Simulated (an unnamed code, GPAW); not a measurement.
# A Ga chain with a Ti atom bridging one bond: relaxation, then transmission at several levels, part 2 of 4

Wanted: T(E) of a Ga chain with a Ti atom bridging one bond at a relaxed geometry in two programs, beside the unrelaxed structure.

GPAW 26.7.0 and the unnamed code; unnamed-code plane waves; relaxation of the junction with the lead ends held; PAW set soft_1 (the session's first sound run).

So far. Step 2 (Relaxation): The relaxation lowered the energy of the cell by 0.193 eV.

## 3. Plane-wave reference (PBE)

Plane waves give the reference curve, free of the bias of atom-centred orbitals.

This step: unnamed-code plane waves; Landauer transmission by layers, zero bias; PAW set soft_1 (unnamed code).

The input, input.yaml:

```yaml
crystal:
  lattice:
    - [9.0, 0.0, 0.0]
    - [0.0, 9.0, 0.0]
    - [0.0, 0.0, 30.8]
  atoms:
    - { symbol: Ga, position: [0.5, 0.5, 0.0413961039] }
    - { symbol: Ga, position: [0.5, 0.5, 0.1241883117] }
    - { symbol: Ga, position: [0.5, 0.5, 0.2069805195] }
    - { symbol: Ga, position: [0.5, 0.5, 0.2897727273] }
    - { symbol: Ga, position: [0.4111131801, 0.4413956865, 0.376012358] }
    - { symbol: Ga, position: [0.4898825265, 0.4862519039, 0.4583938979] }
    - { symbol: Ti, position: [0.7174522584, 0.5175306414, 0.5015796233] }
    - { symbol: Ga, position: [0.4943139547, 0.4903058744, 0.5471029511] }
    - { symbol: Ga, position: [0.3889411361, 0.5127265951, 0.6273149565] }
    - { symbol: Ga, position: [0.5, 0.5, 0.7102272727] }
    - { symbol: Ga, position: [0.5, 0.5, 0.7930194805] }
    - { symbol: Ga, position: [0.5, 0.5, 0.8758116883] }
    - { symbol: Ga, position: [0.5, 0.5, 0.9586038961] }
kpoints:
  mp_grid: { grid: [1, 1, 3] }
hamiltonian:
  xc: pbe
  pseudopotentials: { kind: paw, paw: { folder: soft_1 } }
scf:
  occupations: { method: fermi_dirac, width: 0.1 }
output:
  transmission:
    leads: [[0, 1]]
    e_range: [-2, 2]
    de: 0.025
    kmesh: [1, 1]
    reduced_basis: true
  write_potential: true
  write_density: true
  volumetric_format: npy
  elf: true
```

On the command line:

```console
$ dft run input.yaml --threads 4 --pin off --max-ram 8192MiB --backend cpu --events-out ev --progress --plain --runs-dir out
```

Numbers of over 12 decimals in the logs are rounded to 6 here.

Output:

```text
[...]
Crystal: 13 atoms, lattice volume = 2494.800 Å³
Basis set: ecut = 420 eV, 48675 PW (Γ)
Bands: 101, of which v1, the nominal top of the filled ones, is band 84 counted from 1 (83 counted from 0)
Symmetry: 1 space group operations
[...]
k-points: 2 of 3 (time reversal used)
[...]
SCF iter   1: F=—  HF=-47882.526534 eV  |F-HF|=—  |Δ(HF+E_count)|=         —  Δρ=4.31e-2  dr2=2.00e2  ethr=3.10e-3  ⟨swp⟩=6.0  Hψ=704  notcnv=0
[...]
SCF iter  17: F=-47877.696661 eV  HF=-47877.696661 eV  |F-HF|=1.40e-8  |Δ(HF+E_count)|=   1.20e-8  Δρ=9.88e-7  dr2=5.09e-8  ethr=5.95e-11  ⟨swp⟩=10.5  Hψ=689  notcnv=0
SCF 1 converged in 17 iterations: F = -47877.696661 eV  dr2 = 5.09e-8
[...]
transmission: 39 of 234 steps passed
transmission: 78 of 234 steps passed
[...]
transmission: 234 of 234 steps passed
WARN: The output density's exchange-correlation potential varies sharply where the density is thin. Do not read a vacuum level from v_tot or v_xc, or from such a field of the output density. On a cell that repeats whose density bears no net charge and no dipole along the vacuum's axis use v_es (v_loc + v_h of the components); under efield.dipole_correction with no amplitude use v_es + v_field, which holds any externa [...]
SCF converged after 17 iterations
Free energy (F): -47877.696661 eV
[...]
Internal energy: -47876.910386 eV  (E = F + TS)
E sigma→0 (E₀):  -47877.303524 eV
Entropy (-TS):   -0.786275 eV (-60.483 meV/atom)
Fermi energy:    -2.344842 eV
[...]
--- Band table (eV) ---
  k-point 0: bands = [... 80 lower, -2.6311, -2.5332, -2.5115, -2.4019, -2.3611, -2.2240, -2.1269, -2.0184, ... 13 higher]
  k-point 1: bands = [... 80 lower, -2.5646, -2.5517, -2.4360, -2.3404, -2.3101, -2.2811, -2.0866, -2.0448, ... 13 higher]
--- Transmission ---
  basis      : 717 plane waves across, 39 finite elements along
  points     : 1, standing for a mesh of 1 x 1
  filling    : by the input's occupations and mesh, since the crystals that have channels conduct as metals do. If one of these is a semiconductor, that mesh has misplaced its level
  energies   : 161 from -2.000000 to 2.000000 eV about the Fermi level, 0.025000 eV apart; the leads are filled to 0.000000 eV, and channels, transmission and decay are at 0.000000 eV
  crystal 0  : Ga1, at the sites [0, 1], period 2.5500 Å, over 20.40 Å; its Hamiltonian steps by up to 26.7 meV: too much for a lead, lay more layers or, if its atoms are ordered, name the step of that order
    offset         : up to 0.0000 Å between an atom of the period and one for which it stands
    filled         : 32.2 meV over the level at which it is neutral
    channels       : 3.000000e0 a spin
    conductance    : 2.8696e14 S/m² at 300 K; may be off by some 0.0 % by where its bands' edges are placed, 0.0 % from the distance to neutral
  junction   : crystal 0 to crystal 0, 0.70 to 28.95 Å
    transmission   : 1.021097e0 a spin
    error estimate : 1.596804e-4 a spin from the reduction of the transverse basis, at the most 1.550200e-3 at -0.700000 eV
    conductance    : 1.0115e14 S/m² at 300 K (1.0112e14 on every other energy)
    error estimate : 0.0 % from the energy spacing and 0.0 % from band edges of the leads and from resonances (wavevectors taken as independent; lower de), 0.0 % from the reduction of the transverse basis, 14.2 % from the steps of its leads' Hamiltonians or their offsets (lay more layers), 6.1 % from the distance to neutral
    resistance     : 6.4010e-3 Ω µm² beyond half of each lead's own
```

Run time: 75 s. Hardware: 4 threads of Intel Xeon Platinum 8488C (Sapphire Rapids), shared host; peak memory 2.6 GiB.

This step gave:

```yaml
lead_level: 0 eV from the Fermi level
transmission_at_the_fermi_level_one_spin: 1.021
open_channels_of_the_lead_at_the_fermi_level_one_spin: 3
step_of_the_potential_along_the_lead: 26.7 meV
offset_of_the_lead: 0 Å
filling_of_the_lead_less_its_bulk_value_in_size: 32.2 meV
conductance: 1.057 G₀
```

One spin. Transmission, zone mean against energy, zero at the Fermi level:

| energy (eV) | transmission, zone mean |
| --- | --- |
| -2.000 | 0.191 |
| -1.800 | 0.170 |
| -1.600 | 0.119 |
| -1.400 | 0.509 |
| -1.200 | 0.371 |
| -1.000 | 0.457 |
| -0.800 | 0.648 |
| -0.600 | 0.918 |
| -0.550 | 0.952 |
| -0.400 | 0.962 |
| -0.200 | 1.01 |
| 0.000 | 1.02 |
| 0.075 | 1.36 |
| 0.200 | 0.525 |
| 0.325 | 1.06 |
| 0.400 | 0.173 |
| 0.600 | 0.266 |
| 0.800 | 0.798 |
| 1.000 | 1.61 |
| 1.200 | 1.73 |
| 1.400 | 1.92 |
| 1.600 | 2.12 |
| 1.675 | 2.15 |
| 1.800 | 2.01 |
| 2.000 | 1.44 |

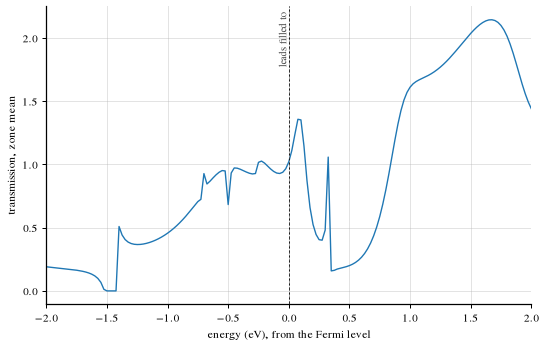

Transmission, zone mean, plotted against energy.

One spin. Table of open channels, zone mean by energy, zero at the Fermi level:

| energy (eV) | open channels, zone mean |
| --- | --- |
| -2.0000 | 1 |
| -1.7500 | 1 |
| -1.5000 | 0 |
| -1.2500 | 1 |
| -1.0000 | 1 |
| -0.7500 | 1 |
| -0.5000 | 1 |
| -0.2500 | 3 |
| 0.0000 | 3 |
| 0.2500 | 3 |
| 0.5000 | 3 |
| 0.7500 | 3 |
| 1.0000 | 3 |
| 1.2500 | 3 |
| 1.5000 | 3 |
| 1.7500 | 3 |
| 2.0000 | 3 |

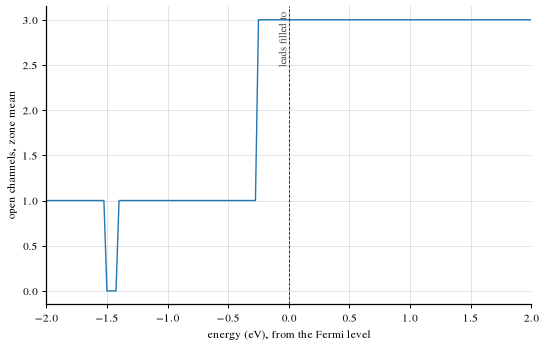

Open channels, zone mean, plotted against energy.

Crystal 0, spin -, k parallel (0, 0); distinct values, listed up to 1.5 1/Å. The Im kz of the slowest decaying states by energy, zero at the Fermi level:

| energy (eV) | decay 1 (Å⁻¹) | decay 2 (Å⁻¹) | decay 3 (Å⁻¹) | decay 4 (Å⁻¹) |
| --- | --- | --- | --- | --- |
| -2.0000 | 0.644 | 0.645 | 1.14 | 1.27 |
| -1.7500 | 0.597 | 0.598 | 1.11 | 1.24 |
| -1.5000 | 0.00419 | 0.546 | 0.546 | 1.08 |
| -1.2500 | 0.488 | 0.489 | 1.05 | 1.19 |
| -1.0000 | 0.423 | 0.423 | 1.01 | 1.16 |
| -0.7500 | 0.344 | 0.345 | 0.981 | 1.13 |
| -0.5000 | 0.240 | 0.241 | 0.946 | 1.10 |
| -0.2500 | 0.910 | 1.07 | 1.18 | 1.18 |
| 0.0000 | 0.873 | 1.04 | 1.15 | 1.15 |
| 0.2500 | 0.834 | 1.01 | 1.13 | 1.13 |
| 0.5000 | 0.793 | 0.972 | 1.10 | 1.10 |
| 0.7500 | 0.750 | 0.938 | 1.07 | 1.07 |
| 1.0000 | 0.704 | 0.902 | 1.04 | 1.04 |
| 1.2500 | 0.655 | 0.864 | 1.01 | 1.01 |
| 1.5000 | 0.602 | 0.825 | 0.972 | 0.975 |
| 1.7500 | 0.544 | 0.784 | 0.937 | 0.941 |
| 2.0000 | 0.479 | 0.741 | 0.900 | 0.907 |

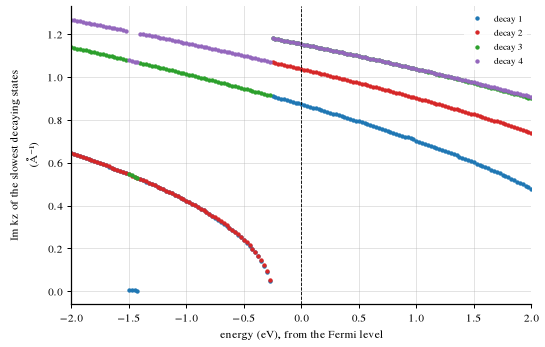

Im kz of the slowest decaying states against energy.

Crystal 0, spin -, k parallel (0, 0). The Re kz of states that move upwards by energy, zero at the Fermi level:

| energy (eV) | channel 1 (Å⁻¹) | channel 2 (Å⁻¹) | channel 3 (Å⁻¹) |
| --- | --- | --- | --- |
| -2.0000 | 1.18 | - | - |
| -1.7500 | 1.20 | - | - |
| -1.5000 | - | - | - |
| -1.2500 | -1.21 | - | - |
| -1.0000 | -1.18 | - | - |
| -0.7500 | -1.16 | - | - |
| -0.5000 | -1.14 | - | - |
| -0.2500 | -1.11 | 0.0564 | 0.0628 |
| 0.0000 | -1.09 | 0.255 | 0.256 |
| 0.2500 | -1.07 | 0.357 | 0.358 |
| 0.5000 | -1.04 | 0.436 | 0.437 |
| 0.7500 | -1.02 | 0.503 | 0.504 |
| 1.0000 | -1.00 | 0.563 | 0.564 |
| 1.2500 | -0.979 | 0.618 | 0.619 |
| 1.5000 | -0.958 | 0.668 | 0.669 |
| 1.7500 | -0.937 | 0.716 | 0.717 |
| 2.0000 | -0.916 | 0.761 | 0.762 |

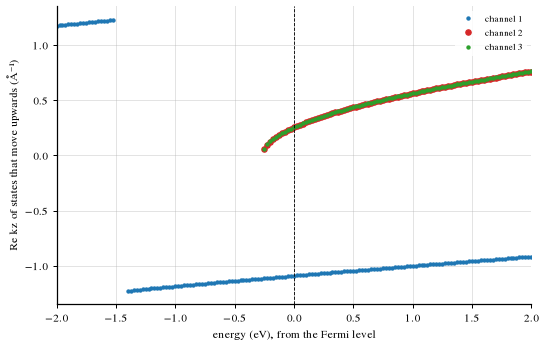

Re kz of states that move upwards against energy.

The electrostatic potential energy of an electron (with the applied field's), less the Fermi level, planar mean oscillates, so the rows of the table below give means over windows of 1.28 Å about each position, cut where the curve ends. Its first 14 maxima inside the range that stand out by 2 % of the span (Å: eV): 1.3: 3.54, 2.6: 3.62, 3.9: 3.55, 5.1: 3.61, 6.4: 3.50, 7.6: 3.50, 9.0: 3.35, 10.3: 3.41, 11.6: 3.22, 12.8: 3.37, 14.0: 3.16, 17.0: 3.21, 18.1: 3.37, 19.4: 3.28. Its first 14 minima: 0.7: 3.23, 1.9: 3.23, 3.3: 3.24, 4.4: 3.23, 5.8: 3.21, 7.0: 3.16, 8.3: 3.07, 9.6: 3.02, 11.0: 2.94, 12.1: 2.93, 13.5: 2.99, 15.4: 1.53, 17.4: 3.03, 18.7: 2.98.

Table of electrostatic potential energy of an electron (with the applied field's), less the Fermi level, planar mean by z; means over each step:

| z (Å) | electrostatic potential energy of an electron (with the applied field's), less the Fermi level, planar mean (eV) |
| --- | --- |
| 0.64 | 3.41 |
| 1.92 | 3.42 |
| 3.20 | 3.42 |
| 4.48 | 3.42 |
| 5.76 | 3.39 |
| 7.04 | 3.34 |
| 8.32 | 3.25 |
| 9.60 | 3.22 |
| 10.88 | 3.15 |
| 12.16 | 3.12 |
| 13.44 | 3.16 |
| 14.72 | 2.19 |
| 16.00 | 1.99 |
| 17.28 | 3.13 |
| 18.56 | 3.17 |
| 19.84 | 3.18 |
| 21.12 | 3.26 |
| 22.40 | 3.28 |
| 23.68 | 3.36 |
| 24.96 | 3.38 |
| 26.24 | 3.42 |
| 27.52 | 3.41 |
| 28.80 | 3.42 |
| 30.08 | 3.40 |

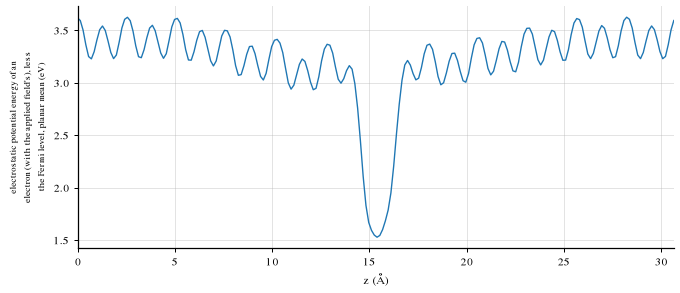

Electrostatic potential energy of an electron (with the applied field's), less the Fermi level, planar mean, plotted against z.

The valence density, planar mean oscillates, so the rows of the table below give means over windows of 2.57 Å about each position, cut where the curve ends. Its maxima inside the range that stand out by 2 % of the span (Å: e/Å³): 1.3: 0.215, 3.9: 0.214, 6.4: 0.212, 9.0: 0.208, 11.6: 0.212, 14.1: 0.222, 15.4: 0.150, 16.8: 0.220, 19.4: 0.205, 21.8: 0.208, 24.4: 0.212, 26.9: 0.214, 29.5: 0.215. Its minima: 2.6: 0.0137, 5.1: 0.0138, 7.7: 0.0136, 10.3: 0.0121, 12.8: 0.0141, 14.7: 0.0549, 16.3: 0.0492, 18.1: 0.0150, 20.5: 0.0136, 23.1: 0.0136, 25.7: 0.0138, 28.2: 0.0137.

Valence density, planar mean against z; means over each step:

| z (Å) | valence density, planar mean (e/Å³) |
| --- | --- |
| 1.28 | 0.0626 |
| 3.85 | 0.0626 |
| 6.42 | 0.0627 |
| 8.99 | 0.0622 |
| 11.56 | 0.0620 |
| 14.13 | 0.0896 |
| 16.70 | 0.0927 |
| 19.27 | 0.0626 |
| 21.84 | 0.0625 |
| 24.41 | 0.0626 |
| 26.98 | 0.0626 |
| 29.55 | 0.0663 |

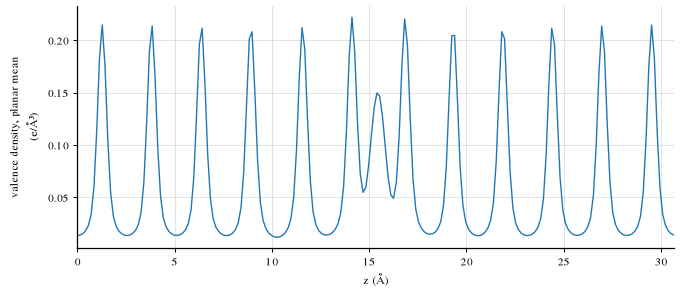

Valence density, planar mean, plotted against z.

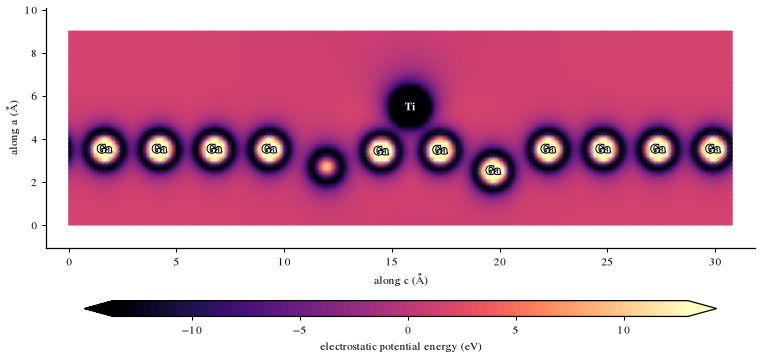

Electrostatic potential energy in the ca plane at fractional y = 0.500, with atoms of Ga and Ti within 0.2 Å of it. With pseudopotentials it is smooth inside the atoms' cores, unlike the true potential.

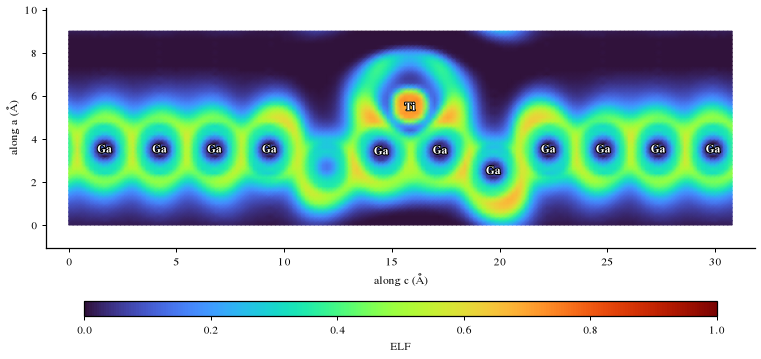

ELF in the ca plane at fractional y = 0.500, with atoms of Ga and Ti within 0.2 Å of it. It is the smooth field of the valence electrons, not physical close to the nuclei.

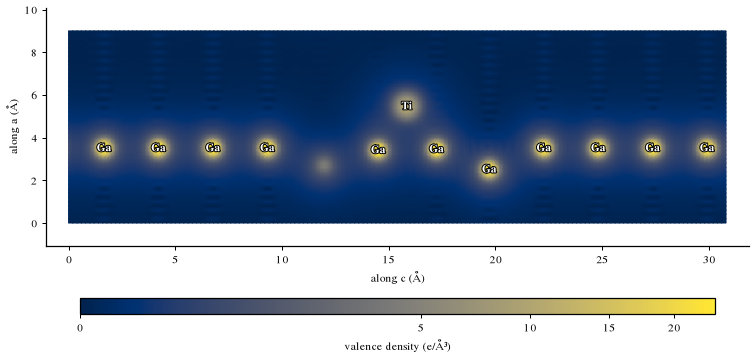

Valence density in the ca plane at fractional y = 0.500, with atoms of Ga and Ti within 0.2 Å of it. It is the smooth field of the valence electrons, not physical close to the nuclei. The colour scale is stretched toward low values.

The largest of the program's own error estimates on the conductance is 14 %. T at the Fermi level is 1.02; the potential still steps by 26.7 meV from one lead period to the next, more than the program accepts for a lead, so the cell is too short for a firm reference, and the program's own error estimates apply.

(Part 2 of 4 ends here.)

[Logs are printed without paths, hosts, clocks, repeated set-up lines and the standing remarks that a program may print on its own settings, such as how far it seeks lower states.]

[Hosts, paths, dates, database ids (printed as entryN), source tags and the programs' standing remarks are cut or masked in the printed files.]
